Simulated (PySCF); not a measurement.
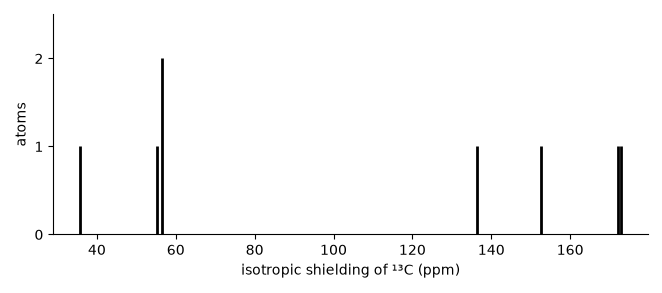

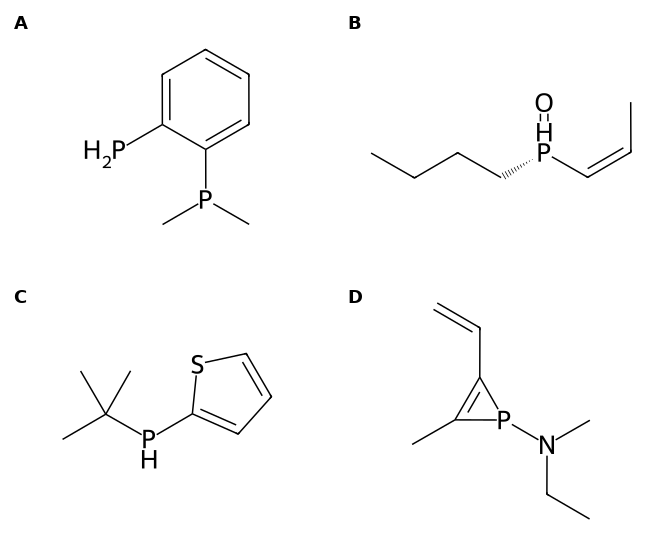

The sticks are computed shieldings of one of the molecules, for one fixed geometry (GFN2-xTB) with near-equal lines merged to their mean. Low shielding means a high chemical shift. Method: GIAO PBE0/pcSseg-1 NMR shielding, non-relativistic, gas phase (PySCF 2.14.0).

Question: Which molecule gives this pattern?

Answer: D, `C=CC1=C(C)P1N(C)CC`. Its 8 C atoms give lines at 35.8, 55.3, 56.5 (2 atoms), 136.4, 152.6, 172.2, 172.8 ppm.

The geometry is semi-empirical. Around P such bond lengths and angles can be off by a tenth of an ångström or more and by several degrees, and values that hang on the shape move with them.

Timing: 4 timed runs behind this (PBE0/pcSseg-1 NMR shielding; inputs of 22 to 24 atoms) took 50 to 71 s of wall time each, on one thread of Arm Neoverse V1. The hosts were shared with other jobs, which can slow a run.
